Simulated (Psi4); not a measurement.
# CH (SMILES [CH]) at UMP2/6-31+G(d,p) (density fitting, density fitting for correlation, spherical functions, sweep point 5)

Aim: the vertical ionisation energy of CH at UMP2/6-31+G** (density fitting, density fitting for correlation, spherical functions, sweep point 5), from 2 runs. 

Program for the calculation: Psi4 1.11.

## 1. Starting point

The species is CH (2 atoms), meant as a doublet with charge 0. As SMILES, `[CH]`. The coordinates come from a GFN2-xTB relaxation.

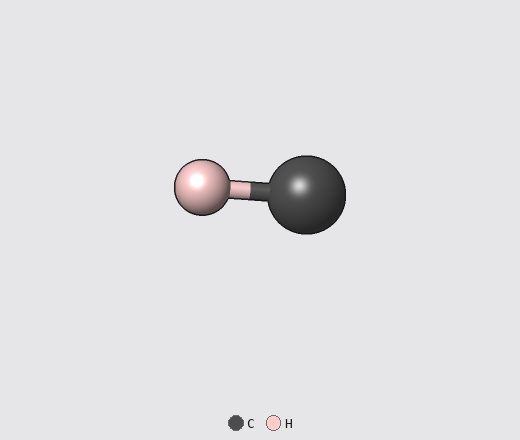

The structure, seen from a chosen angle (carbon dark grey, hydrogen pink).

## 2. A single-point energy at UMP2/6-31+G(d,p) (density fitting, density fitting for correlation, spherical functions, sweep point 5)

File ch.in:

```
memory 1600 MB

molecule {
  0 2
  C      0.000000     0.000000     0.000000
  H      0.000000     0.000000     1.114340
  symmetry c1
}

set globals {
  basis 6-31+G**
  reference uhf
  puream true
  scf_type df
  num_frozen_docc 1
  maxiter 150
}

energy("mp2")
```

Started as:

```sh
psi4 ch.in ch.out -n 1
```

ch.out:

```text
[...]
  Running in c1 symmetry.
[...]
  Nuclear repulsion =    2.849276938833749
[...]
  Multiplicity = 2
[...]
  Nalpha       = 4
  Nbeta        = 3
[...]
    Number of basis functions: 23
[...]
   @DF-UHF iter   1:   -38.25894538050121   -7.85625e-01   5.13907e-03 DIIS/ADIIS
[...]
   @DF-UHF iter  11:   -38.27070653218781   -2.30926e-12   9.69938e-09 DIIS
[...]
   @S^2 Observed:                7.562208755E-01
[...]
    Orbital Energies [Eh]
    ---------------------
    Alpha Occupied:
       1A    -11.329737     2A     -0.882555     3A     -0.472101
       4A     -0.422269
    Alpha Virtual:
       5A      0.020279     6A      0.091857     7A      0.129145
       8A      0.137935     9A      0.168880    10A      0.321802
      11A      0.833623    12A      0.853822    13A      0.898337
      14A      1.012427    15A      1.157845    16A      1.736754
      17A      1.766019    18A      1.931319    19A      1.932338
      20A      2.333317    21A      2.733013    22A      2.733682
      23A      3.588848
[...]
  @DF-UHF Final Energy:   -38.27070653218781
   => Energetics <=
    Nuclear Repulsion Energy =              2.8492769388337487
    One-Electron Energy =                 -56.6064333228655130
    Two-Electron Energy =                  15.4864498518439557
    Total Energy =                        -38.2707065321878090
  UHF NO Occupations:
  HONO-2 :    2  A 1.9996040
  HONO-1 :    3  A 1.9972823
[...]
 Multipole Moments:
 ------------------------------------------------------------------------------------
     Multipole            Electronic (a.u.)      Nuclear  (a.u.)        Total (a.u.)
 ------------------------------------------------------------------------------------
 L = 1.  Multiply by 2.5417464519 to convert [e a0] to [Debye]
 Dipole X            :          0.0000000            0.0000000            0.0000000
 Dipole Y            :          0.0000000            0.0000000            0.0000000
 Dipole Z            :         -0.2777531            0.9637212            0.6859681
 Magnitude           :                                                    0.6859681
[...]
```

It took 3.3 s on 1 thread of Intel Xeon Platinum 8488C (Sapphire Rapids), shared host; peak memory 0.19 GiB.

## 3. The singlet cation

File ch.dat:

```
memory 1600 mb

molecule system {
  1 1
  C      0.000000     0.000000     0.000000
  H      0.000000     0.000000     1.114340
  units angstrom
  symmetry c1
}

set {
  basis           6-31+G**
  reference       rhf
  puream          true
  scf_type        df
  num_frozen_docc 1
}

energy_value, wavefunction = energy('mp2', return_wfn=True)
print_variables()
```

Started as:

```sh
psi4 ch.dat ch.out -n 1
```

ch.out:

```text
[...]
  Running in c1 symmetry.
[...]
  Nuclear repulsion =    2.849276938833749
[...]
  Multiplicity = 1
[...]
  Nalpha       = 3
  Nbeta        = 3
[...]
    Number of basis functions: 23
[...]
   @DF-RHF iter   1:   -37.84011990939742   -3.66799e-01   1.14899e-02 ADIIS/DIIS
[...]
   @DF-RHF iter   8:   -37.89787274459108   -1.76215e-12   4.33355e-09 DIIS
[...]
    Orbital Energies [Eh]
    ---------------------
    Doubly Occupied:
       1A    -11.845106     2A     -1.255602     3A     -0.875102
    Virtual:
       4A     -0.331805     5A     -0.331805     6A     -0.128918
       7A     -0.059585     8A     -0.055111     9A     -0.055111
      10A      0.021767    11A      0.502046    12A      0.531268
      13A      0.531268    14A      0.662039    15A      0.802443
      16A      1.350482    17A      1.350482    18A      1.533520
      19A      1.533520    20A      1.927358    21A      2.339343
      22A      2.339343    23A      3.183631
[...]
  @DF-RHF Final Energy:   -37.89787274459108
   => Energetics <=
    Nuclear Repulsion Energy =              2.8492769388337487
    One-Electron Energy =                 -53.5426778712919358
    Two-Electron Energy =                  12.7955281878671165
    Total Energy =                        -37.8978727445910692
[...]
 Multipole Moments:
 ------------------------------------------------------------------------------------
     Multipole            Electronic (a.u.)      Nuclear  (a.u.)        Total (a.u.)
 ------------------------------------------------------------------------------------
 L = 1.  Multiply by 2.5417464519 to convert [e a0] to [Debye]
 Dipole X            :         -0.0000000            0.0000000           -0.0000000
 Dipole Y            :          0.0000000            0.0000000            0.0000000
 Dipole Z            :         -0.1869524            0.9637212            0.7767688
 Magnitude           :                                                    0.7767688
[...]
```

Wall time 3.3 s (1 thread of Intel Xeon Platinum 8488C (Sapphire Rapids), shared host); peak memory 0.19 GiB.

## 4. Outcome

At UMP2/6-31+G** (density fitting, density fitting for correlation, spherical functions, sweep point 5), 1 core orbital frozen:

| quantity | value |
| --- | --- |
| doublet CH: total energy | -38.35068 Eh |
| doublet CH: HOMO energy (Hartree–Fock orbitals) (highest over α and β) | -11.49 eV |
| doublet CH: LUMO energy (Hartree–Fock orbitals) (lowest over α and β) | 0.55 eV |
| doublet CH: correlation energy (1 core orbital frozen) | -80.0 mEh |
| doublet CH: ⟨S²⟩ of the reference determinant | 0.756 |
| singlet cation: total energy | -37.96780 Eh |
| singlet cation: HOMO energy (Hartree–Fock orbitals) | -23.81 eV |
| singlet cation: LUMO energy (Hartree–Fock orbitals) | -9.03 eV |
| singlet cation: HOMO–LUMO gap (Hartree–Fock orbitals) | 14.78 eV |
| singlet cation: correlation energy (1 core orbital frozen) | -69.9 mEh |
| vertical ionisation energy (to the singlet cation) | 10.419 eV |

In words: The vertical ionisation energy comes to 10.42 eV (240 kcal/mol). Only the singlet of the ionised species was computed; a triplet could lie lower.
